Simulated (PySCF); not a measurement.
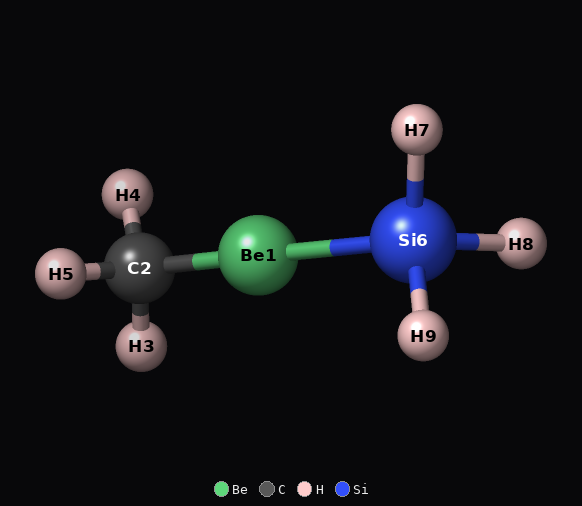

The computed structure is the end point of a PBE0-D3(BJ)/def2-SVP optimisation. No frequency run is at hand to confirm it as a minimum. Method: B3LYP/pcJ-1 indirect spin-spin coupling, non-relativistic, gas phase (PySCF 2.14.0). Isotopes: 13C, 1H, 29Si.

Give the spin–spin coupling constants of these pairs, with the number of bonds between them: C2/H4, Si6/H7, C2/Si6, H3/H5, H4/H5, H7/H8, H8/H9, C2/H9, H4/Si6, H5/Si6.

```csv
pair,bonds apart,J (Hz)
"C2, H4",1,121.6
"Si6, H7",1,−189.4
"C2, Si6",2,−17.3
"H3, H5",2,−16.5
"H4, H5",2,−16.5
"H7, H8",2,−4.2
"H8, H9",2,−4.2
"C2, H9",3,0.8
"H4, Si6",3,0.7
"H5, Si6",3,0.7
```

Run time: the B3LYP/pcJ-1 indirect spin-spin coupling run behind this (9 atoms in its input) took 7.5 s on one thread (processor not recorded).
